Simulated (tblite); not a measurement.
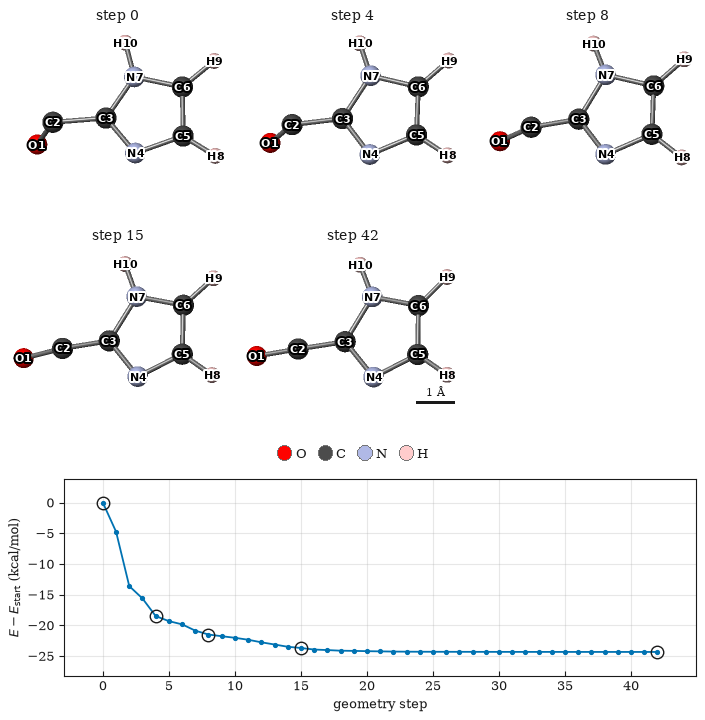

Frames of a relaxation of C$_{4}$H$_{3}$N$_{2}$O (multiplicity 2), marked on the history of the run. A ball-and-stick model, seen at a tilt.

All numbers below come from tblite, GFN2-xTB geometry optimisation, gas phase. 

Describe the path.

The atom that moves furthest after the best rigid fit is O1 (0.61 Å). Largest moves by element: O 0.61 Å, C 0.44 Å, H 0.20 Å, N 0.17 Å. Among the contacts that change: O1–C2 1.289 → 1.172 Å, C2–C3 1.445 → 1.338 Å, C3–N7 1.342 → 1.393 Å, N7–H10 1.028 → 1.004 Å. Among the angles between lasting bonds that change: O1–C2–C3 121.6° → 178.8°, N4–C5–H8 127.8° → 119.9°, N4–C5–C6 105.3° → 111.9°. After 42 geometry steps the energy has fallen by 24.3 kcal/mol. From step 0 to 4: C2 moves most (0.16 Å), energy −18.5 kcal/mol. From step 4 to 8: O1 moves most (0.16 Å), energy −3.01 kcal/mol. From step 8 to 15: O1 moves most (0.23 Å), energy −2.19 kcal/mol. From step 15 to 42: O1 moves most (0.13 Å), energy −0.65 kcal/mol.

| step | E − E(0), kcal/mol |
| --- | --- |
| 0 | 0.00 |
| 1 | -4.73 |
| 2 | -13.60 |
| 3 | -15.62 |
| 4 | -18.48 |
| 5 | -19.31 |
| 6 | -19.83 |
| 7 | -20.86 |
| 8 | -21.50 |
| 9 | -21.77 |
| 10 | -22.02 |
| 12 | -22.76 |
| 13 | -23.12 |
| 15 | -23.69 |
| 17 | -24.02 |
| 18 | -24.13 |
| 20 | -24.21 |
| 22 | -24.27 |
| 23 | -24.29 |
| 25 | -24.30 |
| 27 | -24.31 |
| 29 | -24.32 |
| 30 | -24.32 |
| 32 | -24.33 |
| 34 | -24.33 |
| 35 | -24.33 |
| 37 | -24.33 |
| 39 | -24.33 |
| 40 | -24.33 |
| 42 | -24.33 |

The GFN2-xTB geometry optimisation behind this (10 atoms in its input) needed 0.14 s on one thread of Arm Neoverse V2, with a peak memory of 0.18 GiB. The host was shared with other jobs, which can slow a run.
